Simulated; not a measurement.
This input was run:

```
crystal:
  lattice:
    - [0.0, 3.5527303365, 3.5527303365]
    - [3.5527303365, 0.0, 3.5527303365]
    - [7.105460673, 7.105460673, 0.0]
  atoms:
    - { symbol: Cm, position: [0.0, 0.0, 0.0], spin: 7.0 }
    - { symbol: Sb, position: [0.25, 0.25, 0.125] }
    - { symbol: Cm, position: [0.0, 0.0, 0.5], spin: -7.0 }
    - { symbol: Sb, position: [0.25, 0.25, 0.625] }
basis:
  ecutwfc: 420
  ecutrho_ratio: 4
kpoints:
  mp_grid: { grid: [4, 4, 4] }
hamiltonian:
  xc: pbe
  hubbard: { sites: [{ species: Cm, l: f, u_eff: 4.0 }] }
scf:
  occupations: { method: gaussian, width: 0.05 }
output:
  forces: true
  stress: true
  eigenvalues: true
  populations: true
  hubbard: { sites: [{ species: Cm, l: f }] }
magnetization:
  spin_polarized: true
```

How will the Cm f shell be filled?

Counting eigenvalues over 0.6 as filled, Cm (atom A) has 7 filled f states (f⁷), 7 up and 0 down; the eigenvalues sum to 7.0; Cm (atom B) has 7 filled f states (f⁷), 0 up and 7 down; the eigenvalues sum to 7.0.

The run may have settled in a state above the lowest, so this need not be the ground state. The structure was built from a prototype or by substitution, so it need not be a known phase. The k mesh is coarse for this system. Spin-orbit coupling is left out, which matters for Cm.

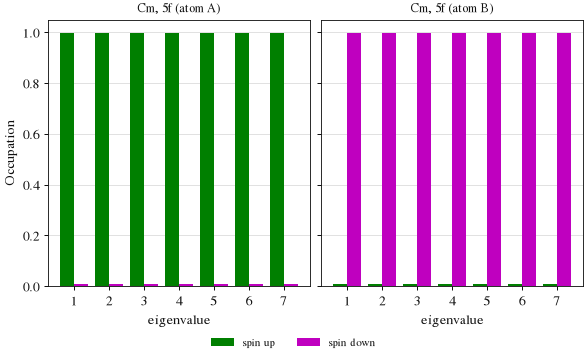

Eigenvalues of the local occupation matrix of the f shell, one panel for each unlike atom (Löwdin-orthogonalised atomic projectors).

Source: calculation with the program.

Run time: the PBE+U single point behind this (4 atoms in its input) needed 34 s of wall time on 2 threads (processor not recorded). The program was a development build.
